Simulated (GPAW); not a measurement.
# Eigenchannels: one B atom in a Cu chain

The transmission of one B atom in a Cu chain is taken apart here into eigenchannels, independent ways through the junction (PBE in GPAW, DZP basis). They are numbered by size at each energy, so that one number can stand for different waves at different energies. The atoms stand where they were built, without relaxation. Both spins are treated alike.

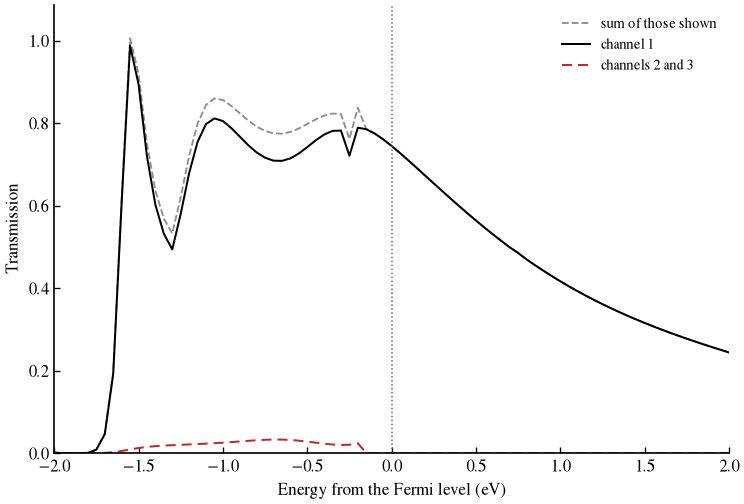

At the Fermi level channel 1, channel 2 and channel 3 pass 0.74, 0.00 and 0.00 of an electron wave for each spin; at low temperature practically all the current takes one of them. The leads are straight, evenly spaced chains, which a free chain of such atoms needn't be.

Values given without a source come from calculations.

Cost of the run (GPAW, transmission, PBE, LCAO, Cu10B, 11 atoms, k-mesh 1×1×3, basis dzp, transverse mesh 1×1): 38 s of wall time on 1 thread of Intel Xeon Platinum 8488C (Sapphire Rapids), shared host.
